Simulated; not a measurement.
# Molecular dynamics, with input and output: AlSi8Cl3O16 (part 2 of 3)

AlSi8Cl3O16 (slab, 28 atoms in the cell); DFT PBE, scalar-relativistic, plane waves, PAW, PAW set soft_1, no spin polarisation; cutoff 420 eV, 2×2×1 k-mesh, Fermi–Dirac smearing of 0.05 eV. The structure derives from an entry of the Crystallography Open Database. The input holds or restrains some coordinates. It belongs to a series of runs on one base structure; here: dynamics from the start.

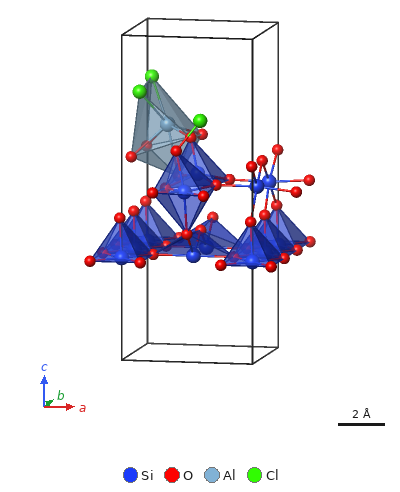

*The geometry at step 71 of the log (polyhedral view of the cell of the calculation, with the vacuum cut short, seen slightly off an axis; polyhedra are completed across the faces of the cell).*

### The program's output, continued
```
md step    39: t =    39.00 fs  T =  1017.5 K  F+E_penalty+E_count = -17953.05532693 eV  E_kin = 2.630427 eV  (8 SCF iters)
md step    40: t =    40.00 fs  T =   950.2 K  F+E_penalty+E_count = -17953.09533956 eV  E_kin = 2.456340 eV  (9 SCF iters)
md step    41: t =    41.00 fs  T =  1075.2 K  F+E_penalty+E_count = -17953.14369965 eV  E_kin = 2.779708 eV  (7 SCF iters)
md step    42: t =    42.00 fs  T =  1046.3 K  F+E_penalty+E_count = -17953.18879598 eV  E_kin = 2.705022 eV  (9 SCF iters)
md step    43: t =    43.00 fs  T =  1113.5 K  F+E_penalty+E_count = -17953.23970614 eV  E_kin = 2.878604 eV  (10 SCF iters)
md step    44: t =    44.00 fs  T =  1044.8 K  F+E_penalty+E_count = -17953.26843930 eV  E_kin = 2.700960 eV  (8 SCF iters)
md step    45: t =    45.00 fs  T =  1134.2 K  F+E_penalty+E_count = -17953.27081422 eV  E_kin = 2.932202 eV  (9 SCF iters)
md step    46: t =    46.00 fs  T =   995.3 K  F+E_penalty+E_count = -17953.23259541 eV  E_kin = 2.573092 eV  (8 SCF iters)
md step    47: t =    47.00 fs  T =  1068.1 K  F+E_penalty+E_count = -17953.15952782 eV  E_kin = 2.761173 eV  (8 SCF iters)
md step    48: t =    48.00 fs  T =   992.1 K  F+E_penalty+E_count = -17953.08449082 eV  E_kin = 2.564703 eV  (8 SCF iters)
md step    49: t =    49.00 fs  T =   873.4 K  F+E_penalty+E_count = -17953.02088844 eV  E_kin = 2.257969 eV  (8 SCF iters)
md step    50: t =    50.00 fs  T =   751.7 K  F+E_penalty+E_count = -17952.95999760 eV  E_kin = 1.943207 eV  (10 SCF iters)
md step    51: t =    51.00 fs  T =   760.2 K  F+E_penalty+E_count = -17952.90132629 eV  E_kin = 1.965373 eV  (8 SCF iters)
md step    52: t =    52.00 fs  T =   778.5 K  F+E_penalty+E_count = -17952.85772332 eV  E_kin = 2.012646 eV  (7 SCF iters)
md step    53: t =    53.00 fs  T =   855.0 K  F+E_penalty+E_count = -17952.83389983 eV  E_kin = 2.210292 eV  (8 SCF iters)
md step    54: t =    54.00 fs  T =   775.9 K  F+E_penalty+E_count = -17952.81751989 eV  E_kin = 2.005919 eV  (7 SCF iters)
md step    55: t =    55.00 fs  T =   686.4 K  F+E_penalty+E_count = -17952.81060132 eV  E_kin = 1.774592 eV  (8 SCF iters)
md step    56: t =    56.00 fs  T =   687.0 K  F+E_penalty+E_count = -17952.84247922 eV  E_kin = 1.776052 eV  (8 SCF iters)
md step    57: t =    57.00 fs  T =   750.6 K  F+E_penalty+E_count = -17952.91650643 eV  E_kin = 1.940504 eV  (8 SCF iters)
md step    58: t =    58.00 fs  T =   807.9 K  F+E_penalty+E_count = -17953.00088228 eV  E_kin = 2.088545 eV  (7 SCF iters)
md step    59: t =    59.00 fs  T =   927.0 K  F+E_penalty+E_count = -17953.09837545 eV  E_kin = 2.396427 eV  (9 SCF iters)
md step    60: t =    60.00 fs  T =   947.6 K  F+E_penalty+E_count = -17953.19793885 eV  E_kin = 2.449849 eV  (10 SCF iters)
md step    61: t =    61.00 fs  T =   953.0 K  F+E_penalty+E_count = -17953.28541144 eV  E_kin = 2.463710 eV  (8 SCF iters)
md step    62: t =    62.00 fs  T =   839.7 K  F+E_penalty+E_count = -17953.35347292 eV  E_kin = 2.170855 eV  (8 SCF iters)
md step    63: t =    63.00 fs  T =   836.6 K  F+E_penalty+E_count = -17953.40074579 eV  E_kin = 2.162785 eV  (8 SCF iters)
md step    64: t =    64.00 fs  T =   785.4 K  F+E_penalty+E_count = -17953.44104889 eV  E_kin = 2.030293 eV  (8 SCF iters)
md step    65: t =    65.00 fs  T =   856.0 K  F+E_penalty+E_count = -17953.50046676 eV  E_kin = 2.212809 eV  (8 SCF iters)
md step    66: t =    66.00 fs  T =   833.0 K  F+E_penalty+E_count = -17953.57360497 eV  E_kin = 2.153597 eV  (7 SCF iters)
md step    67: t =    67.00 fs  T =   879.1 K  F+E_penalty+E_count = -17953.64168668 eV  E_kin = 2.272734 eV  (8 SCF iters)
md step    68: t =    68.00 fs  T =   864.8 K  F+E_penalty+E_count = -17953.70529006 eV  E_kin = 2.235762 eV  (9 SCF iters)
md step    69: t =    69.00 fs  T =   940.2 K  F+E_penalty+E_count = -17953.76600590 eV  E_kin = 2.430558 eV  (9 SCF iters)
md step    70: t =    70.00 fs  T =  1104.5 K  F+E_penalty+E_count = -17953.81489344 eV  E_kin = 2.855345 eV  (11 SCF iters)
md step    71: t =    71.00 fs  T =   973.4 K  F+E_penalty+E_count = -17953.83004468 eV  E_kin = 2.516521 eV  (8 SCF iters)
md step    72: t =    72.00 fs  T =   922.9 K  F+E_penalty+E_count = -17953.82144421 eV  E_kin = 2.385944 eV  (8 SCF iters)
md step    73: t =    73.00 fs  T =   861.4 K  F+E_penalty+E_count = -17953.79879778 eV  E_kin = 2.226957 eV  (8 SCF iters)
md step    74: t =    74.00 fs  T =   952.1 K  F+E_penalty+E_count = -17953.77680621 eV  E_kin = 2.461396 eV  (9 SCF iters)
md step    75: t =    75.00 fs  T =   851.2 K  F+E_penalty+E_count = -17953.74051409 eV  E_kin = 2.200455 eV  (9 SCF iters)
md step    76: t =    76.00 fs  T =   819.4 K  F+E_penalty+E_count = -17953.68551436 eV  E_kin = 2.118378 eV  (8 SCF iters)
md step    77: t =    77.00 fs  T =   746.3 K  F+E_penalty+E_count = -17953.62389761 eV  E_kin = 1.929442 eV  (7 SCF iters)
md step    78: t =    78.00 fs  T =   669.1 K  F+E_penalty+E_count = -17953.55152599 eV  E_kin = 1.729777 eV  (8 SCF iters)
md step    79: t =    79.00 fs  T =   621.7 K  F+E_penalty+E_count = -17953.48937949 eV  E_kin = 1.607274 eV  (9 SCF iters)
md step    80: t =    80.00 fs  T =   506.6 K  F+E_penalty+E_count = -17953.43927439 eV  E_kin = 1.309555 eV  (10 SCF iters)
md step    81: t =    81.00 fs  T =   513.2 K  F+E_penalty+E_count = -17953.38560915 eV  E_kin = 1.326767 eV  (8 SCF iters)
md step    82: t =    82.00 fs  T =   509.5 K  F+E_penalty+E_count = -17953.33814943 eV  E_kin = 1.317050 eV  (9 SCF iters)
md step    83: t =    83.00 fs  T =   606.3 K  F+E_penalty+E_count = -17953.32418747 eV  E_kin = 1.567383 eV  (9 SCF iters)
md step    84: t =    84.00 fs  T =   631.8 K  F+E_penalty+E_count = -17953.35088816 eV  E_kin = 1.633455 eV  (9 SCF iters)
md step    85: t =    85.00 fs  T =   566.0 K  F+E_penalty+E_count = -17953.39308187 eV  E_kin = 1.463132 eV  (7 SCF iters)
md step    86: t =    86.00 fs  T =   536.5 K  F+E_penalty+E_count = -17953.46586675 eV  E_kin = 1.387062 eV  (8 SCF iters)
md step    87: t =    87.00 fs  T =   569.2 K  F+E_penalty+E_count = -17953.58266089 eV  E_kin = 1.471546 eV  (8 SCF iters)
md step    88: t =    88.00 fs  T =   667.4 K  F+E_penalty+E_count = -17953.71270203 eV  E_kin = 1.725331 eV  (9 SCF iters)
md step    89: t =    89.00 fs  T =   716.8 K  F+E_penalty+E_count = -17953.84343722 eV  E_kin = 1.853082 eV  (8 SCF iters)
md step    90: t =    90.00 fs  T =   704.5 K  F+E_penalty+E_count = -17953.94338483 eV  E_kin = 1.821163 eV  (10 SCF iters)
md step    91: t =    91.00 fs  T =   653.8 K  F+E_penalty+E_count = -17953.98928311 eV  E_kin = 1.690094 eV  (9 SCF iters)
md step    92: t =    92.00 fs  T =   670.1 K  F+E_penalty+E_count = -17954.00683684 eV  E_kin = 1.732364 eV  (8 SCF iters)
md step    93: t =    93.00 fs  T =   618.9 K  F+E_penalty+E_count = -17954.01802672 eV  E_kin = 1.599924 eV  (8 SCF iters)
md step    94: t =    94.00 fs  T =   679.7 K  F+E_penalty+E_count = -17954.03215804 eV  E_kin = 1.757091 eV  (8 SCF iters)
md step    95: t =    95.00 fs  T =   648.2 K  F+E_penalty+E_count = -17954.03223764 eV  E_kin = 1.675737 eV  (8 SCF iters)
md step    96: t =    96.00 fs  T =   713.5 K  F+E_penalty+E_count = -17954.02336592 eV  E_kin = 1.844611 eV  (9 SCF iters)
md step    97: t =    97.00 fs  T =   585.1 K  F+E_penalty+E_count = -17954.01938100 eV  E_kin = 1.512515 eV  (8 SCF iters)
md step    98: t =    98.00 fs  T =   537.6 K  F+E_penalty+E_count = -17954.03288984 eV  E_kin = 1.389691 eV  (9 SCF iters)
md step    99: t =    99.00 fs  T =   651.5 K  F+E_penalty+E_count = -17954.06174812 eV  E_kin = 1.684276 eV  (8 SCF iters)
md step   100: t =   100.00 fs  T =   684.3 K  F+E_penalty+E_coun
[...]
SCF iter  10: F=—  HF=-17953.102671 eV  |F-HF|=—  |Δ(HF+E_count)|=   4.56e-8  Δρ=4.43e-6  dr2=9.00e-8  ethr=1.88e-10  ⟨swp⟩=2.0  Hψ=647  notcnv=0  defer=18
SCF iter  11: F=—  HF=-17953.102671 eV  |F-HF|=—  |Δ(HF+E_count)|=   2.70e-8  Δρ=2.65e-6  dr2=3.52e-8  ethr=5.92e-11  ⟨swp⟩=2.0  Hψ=622  notcnv=0  defer=18
SCF iter  12: F=-17953.102671 eV  HF=-17953.102671 eV  |F-HF|=2.56e-9  |Δ(HF+E_count)|=   1.25e-8  Δρ=1.25e-6  dr2=8.67e-9  ethr=1.84e-11  ⟨swp⟩=5.0  Hψ=1416  notcnv=0
SCF 251 converged in 12 iterations: F = -17953.102671 eV  dr2 = 8.67e-9
md step   250: t =   250.00 fs  T =  1352.1 K  F+E_penalty+E_count = -17953.10267145 eV  E_kin = 3.495354 eV  (12 SCF iters)
```

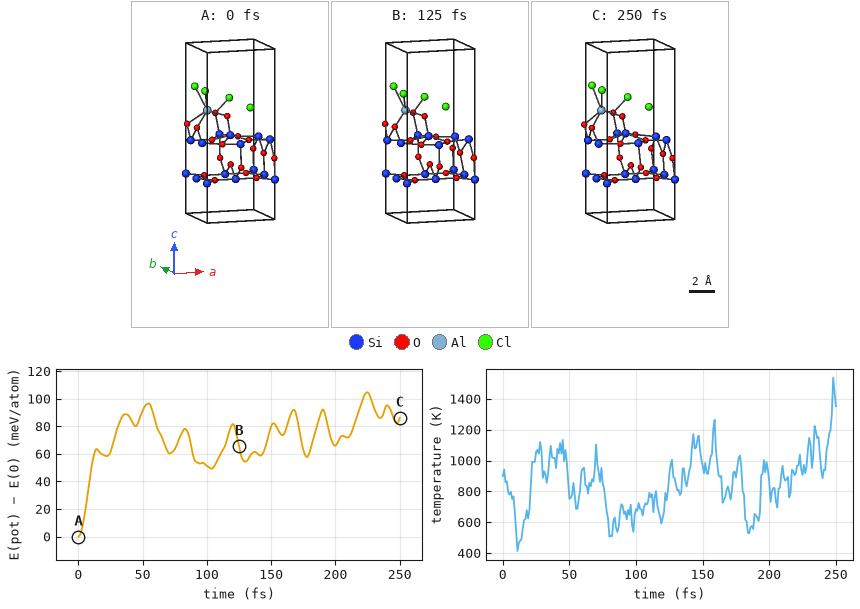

*Frames of the molecular dynamics (ball-and-stick, simulation cell, with the vacuum cut short, seen slightly off an axis) above the curves, on which the letters mark them.*

The trajectory kept here has 251 frames over 250 fs. The temperature starts at 900 K, ranges from 413 to 1537 K and averages 925 K over the second half. The potential energy ends 86.2 meV/atom above its first value. With the common drift removed, the root-mean-square displacement is 0.29 Å, and O21 has moved furthest (0.61 Å).

```
SCF converged after 12 iterations
Free energy (F): -17953.102671 eV
Harris-Foulkes:  -17953.102671 eV  (|F-HF|=2.56e-9)
Internal energy: -17953.057556 eV  (E = F + TS)
E sigma→0 (E₀):  -17953.080114 eV
Entropy (-TS):   -0.045115 eV (-1.611 meV/atom)
Fermi energy:    3.468078 eV
--- Per-component energies (eV) ---
  E_band       = -931.097579
  E_kinetic    = 3599.897423
  E_local      = -47439.019657  (includes V_loc(G=0)·N_el)
  E_nonlocal   = 1106.414628
  E_hartree    = 22389.158995
  E_xc         = -1972.002659
  E_vxc        = -2244.581152  (∫ρ·V_xc dr)
  E_paw        = -9152.643050  (= ΣΔE_a)
  E_vpaw       = -732.133401  (= ΣTr[D̂ρ^β])
  E_aug_tail   = 0.013135  (compensation charges beyond the density's cutoff)
  E_ewald      = 13515.123630
  E_smearing   = -0.045115  (= −TS)
  E_closure    = 0.000000  (closes the sum)
  Σ components = -17953.102671   (vs F -17953.102671, Δ=0.00e0)
--- Forces (eV/Å), atoms counted from 1 ---
  atom   1  Si    -0.64959240     0.29838220     4.98559029
  atom   2  Si     0.16978747    -2.44032272     0.09911016
  atom   3  O     -0.12850355    -2.37623278     0.06890938
  atom   4  O     -0.95592662     0.01510883    -2.15662694
  atom   5  O     -0.15084269     1.55316669    -0.50336708
  atom   6  O      0.72207773    -0.33741524    -3.42615968
  atom   7  Si    -0.11776526     2.60905248    -0.99337072
  atom   8  Si     0.54636792    -0.41041974    -0.25917204
  atom   9  O     -0.06787733    -0.23508845     1.01092570
  atom  10  O      0.61231876     0.93962264     0.53407805
  atom  11  O      0.62104448    -0.82618929     1.66976681
  atom  12  O     -1.20653605     0.29921795    -0.41109549
  atom  13  Si    -0.61314639    -0.36831395     4.80254475
  atom  14  Si     0.10699313     2.93423939    -1.18013991
  atom  15  O     -0.61267053     2.59506934     1.81779886
  atom  16  O     -1.59389884    -0.22996838    -1.90883298
  atom  17  O     -0.59930139    -2.10736285     1.42006565
  atom  18  O      1.45662573     0.08167070    -2.80592166
  atom  19  Si     2.93212459    -2.73006712    -3.14974499
  atom  20  Si    -0.70046669     0.12217304    -1.03432444
  atom  21  O     -1.01888016     2.11514453     3.50390044
  atom  22  O     -0.74130682    -2.70349637    -0.52867293
  atom  23  O      1.89388179     1.07776654    -0.27653600
  atom  24  O     -0.37937718     0.80638711    -0.46981102
  atom  25  Al     1.07800798    -1.09927294     0.13163620
  atom  26  Cl    -0.02020008     0.34185553    -0.22301106
  atom  27  Cl    -0.32773986     0.20341924    -0.68916410
  atom  28  Cl    -0.25511397    -0.12812207    -0.02840758
  max |Σ_I F_I| component: 8.38e-5 eV/Å
--- MD trajectory: 250 steps, t = 0.0 → 250.0 fs ---
  final state: T = 1352.1 K   F+E_penalty+E_count = -17953.10267145 eV   E_kin = 3.495354 eV
```

### Trajectory as extended XYZ (Å, eV, eV/Å), 8 of the 251 frames kept, from step=0 to step=250
```
28
Lattice="5.8780 0.0000 0.0000 0.0000 5.3204 0.0000 0.0000 0.0000 15.7489" Properties=species:S:1:pos:R:3:forces:R:3 step=0 time_fs=0.0 energy=-17955.51746 temperature=900.0
Si    0.0000    0.0000    1.0000   -0.2116   0.1343   5.3151
Si    2.9390    1.3301    1.0000    0.1331  -1.0335  -0.4275
O    -0.0456    0.0099    2.7723   -0.0083  -0.0018  -0.0179
O     1.1292    1.3301    1.0000   -1.2582   0.0281  -2.3677
O     2.9646    0.0064    2.1414    0.0012  -0.0068  -0.0021
O     4.7489    1.3301    1.0000    1.3357   0.0226  -2.7597
Si    2.9046   -0.0083    4.1083    0.0282  -0.0264   0.0074
Si    0.0331    1.3324    4.1393   -0.0225  -0.0078   0.0146
O     2.5137   -0.0874    5.9154   -0.0020  -0.0138   0.0193
O     4.0704    1.3285    4.1818    0.0282   0.0002   0.0163
O     0.0804   -0.0577    5.1261    0.0072   0.0330  -0.0142
O     1.8095    1.3501    3.9447   -0.0114   0.0059  -0.0081
Si    0.0000    2.6602    1.0000   -0.2248  -0.1453   5.6216
Si    2.9390    3.9903    1.0000    0.1313   1.0457  -0.3627
O    -0.0548    2.6507    2.8058    0.0014   0.0046  -0.0125
O     1.1292    3.9903    1.0000   -1.2873  -0.0306  -2.3040
O     2.9571    2.6581    2.0096   -0.0028   0.0020   0.0002
O     4.7489    3.9903    1.0000    1.3802  -0.0248  -2.6589
Si    2.9240    2.6476    4.4428    0.0220   0.0066  -0.0276
Si   -0.0378    4.0090    3.9710   -0.0207  -0.0102  -0.0091
O     2.6802    2.6841    6.0320   -0.0439   0.0417   0.0223
O     4.0466    3.9778    4.0822   -0.0083   0.0036   0.0082
O     0.0741    2.7519    5.1897   -0.0030  -0.0198   0.0058
O     1.7993    3.9666    3.9128    0.0294  -0.0006  -0.0066
Al    1.2848    3.6708    6.4358    0.0160   0.0129  -0.0279
Cl    0.6218    2.2812    8.2787    0.0058  -0.0095  -0.0131
Cl    3.7565    5.3232    7.0941   -0.0219  -0.0157  -0.0073
Cl    0.6314    4.9246    8.2766    0.0072   0.0056  -0.0039
28
Lattice="5.8780 0.0000 0.0000 0.0000 5.3204 0.0000 0.0000 0.0000 15.7489" Properties=species:S:1:pos:R:3:forces:R:3 step=36 time_fs=36.0 energy=-17953.03237 temperature=1095.8
Si    0.0000    0.0000    1.0000   -0.3123   0.2248   4.5940
Si    2.9390    1.3301    1.0000    0.4049  -0.8920  -0.6399
O    -0.0294    0.0771    2.6766   -0.5534  -0.9408   4.0145
O     1.1292    1.3301    1.0000   -1.0682   0.1310  -2.5677
O     3.0547   -0.0634    2.1164   -0.7473   0.9219   0.7998
O     4.7489    1.3301    1.0000    1.5520   0.2586  -3.3884
Si    2.8790   -0.0334    4.0487    1.7096   1.7704  -0.0695
Si    0.1027    1.2508    4.1832   -2.0772   2.1190  -1.0013
O     2.4122    0.0492    5.7524    0.9942  -1.4642   3.4709
O     4.0224    1.3013    4.1352    1.1220  -0.3990   0.4870
O     0.0258   -0.1604    5.1560   -0.1677   2.4281   0.5863
O     1.7714    1.3319    3.9686   -0.0887   0.6837  -0.7256
Si    0.0000    2.6602    1.0000   -0.3730   0.0405   6.2381
Si    2.9390    3.9903    1.0000    0.2506  -1.5643  -0.0994
O    -0.0561    2.7514    2.7802    0.0061  -0.9555   0.5616
O     1.1292    3.9903    1.0000   -0.9604  -0.0098  -2.5046
O     2.9953    2.5246    2.1238   -0.4740   2.9082  -0.8456
O     4.7489    3.9903    1.0000    1.4270  -0.1557  -3.1540
Si    2.8989    2.6452    4.4525   -0.6383  -1.2183   0.5165
Si   -0.1886    4.0103    4.0257    1.6462  -2.1197  -3.2235
O     2.6419    2.6072    6.0871   -0.6779   1.6800  -1.4383
O     4.0069    3.8816    4.1962    0.1243   2.2834  -0.9104
O     0.0255    2.7771    5.1741    0.8654  -1.6094   0.2820
O     1.8050    4.1001    3.8952   -2.0006  -3.8647  -0.1567
Al    1.2674    3.7577    6.3519    0.2076  -0.3746   0.6744
Cl    0.4895    2.1478    8.1409   -0.2099   0.6608   0.6712
Cl    3.6328    5.3286    7.1020   -0.5730   0.0921  -0.8318
Cl    0.3830    4.8882    8.4097    0.6120  -0.6346  -1.3397
```

The PBE dynamics run behind this (28 atoms in its input) needed 24 min on 2 threads of Arm Neoverse V1, with a peak memory of 1 GiB. The command was `dft run input.yaml --threads 2 --pin off --max-ram 5120MiB --backend cpu --events-out ev --progress --plain --runs-dir out`. The host was shared, so the time is rough. The program was a development build.
